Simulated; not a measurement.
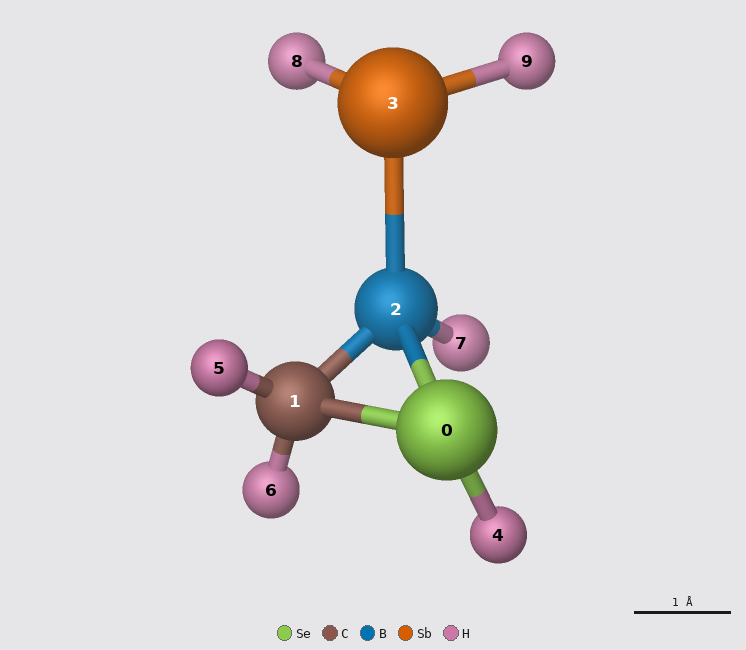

Starting geometry of the run. Atoms are numbered from 0, in the order of the input.

The calculation was set up as follows.

```yaml
crystal:
  periodic: [false, false, false]
  atoms:
    - {symbol: Se, position_ang: [1.860066, -0.079793, 0.776389]}
    - {symbol: C, position_ang: [-0.051911, 0.093122, 1.324774]}
    - {symbol: B, position_ang: [-0.146623, -0.316692, -0.165817]}
    - {symbol: Sb, position_ang: [-0.412857, 1.302158, -1.721908]}
    - {symbol: H, position_ang: [1.978949, -1.488732, 1.174849]}
    - {symbol: H, position_ang: [-0.188609, 1.123675, 1.643177]}
    - {symbol: H, position_ang: [-0.254933, -0.612685, 2.125637]}
    - {symbol: H, position_ang: [-0.263811, -1.471295, -0.447193]}
    - {symbol: H, position_ang: [-2.116332, 1.159161, -1.653194]}
    - {symbol: H, position_ang: [-0.320639, 0.239883, -3.053912]}
basis:
  gaussian: {orbitals: def2-SVP}
hamiltonian: {xc: {name: r2SCAN}, dispersion: d3bjatm}
md: {timestep: 0.5 fs, n_steps: 50, ensemble: nvt_nose_hoover, temperature: 300, initial_velocities: maxwell_boltzmann, seed: 69}
```

It was started with:

```sh
dft run in.yaml --threads 4 --pin off --events-out ev --progress --plain --max-ram 10444MiB
```

What the program printed (its end):

```
mean field -73689.24804512 eV, -2708.0299172917 hartree, gradient 7.8e-6 eV, S^2 0.000000; 1 other end points of the search recorded, 0 dependent functions left out
the calculation of the forces begins
reference -73689.24805575 eV, -2708.0299176824 hartree; 37, 37 occupied and 79, 79 virtual orbitals, 1322 factors
md step    50: t =    25.00 fs  T =    99.7 K  F+E_penalty+E_count = -73689.32335034 eV  E_kin = 0.103073 eV  conserved = -73689.22385921 eV  (30 SCF iters)
Total energy: -73689.32336097 eV, -2708.0326850981 hartree
Atom 0 at     1.851292    -0.091665     0.767259 Å, force     0.276435     0.212984     0.387781 eV/Å
Atom 1 at    -0.049460     0.126453     1.413729 Å, force    -0.531033    -1.237124    -0.695681 eV/Å
Atom 2 at    -0.040218    -0.356482    -0.132024 Å, force    -0.453693     1.784453     0.724671 eV/Å
Atom 3 at    -0.418668     1.312562    -1.730022 Å, force     0.056420    -0.612281    -0.038344 eV/Å
Atom 4 at     2.056949    -1.412737     1.413967 Å, force    -0.104510     0.116532    -0.093261 eV/Å
Atom 5 at    -0.311780     1.141378     1.769220 Å, force     0.455783    -0.177237    -0.318463 eV/Å
Atom 6 at    -0.266724    -0.641893     2.195219 Å, force     0.279561     0.408934    -0.339879 eV/Å
Atom 7 at    -0.262490    -1.427884    -0.555123 Å, force    -0.084292    -0.885087     0.144148 eV/Å
Atom 8 at    -2.081503     0.826601    -1.757368 Å, force     0.141321     0.081959     0.039224 eV/Å
Atom 9 at    -0.080838     0.167454    -3.003536 Å, force    -0.035992     0.306868     0.189804 eV/Å
Dipole moment:     0.353667    -0.229673     0.646873 e Å
```

Self-consistency was reached.

The run behind this (10 atoms in its input) took 57 s (wall time) on 4 threads (processor not recorded). The program was a development build.
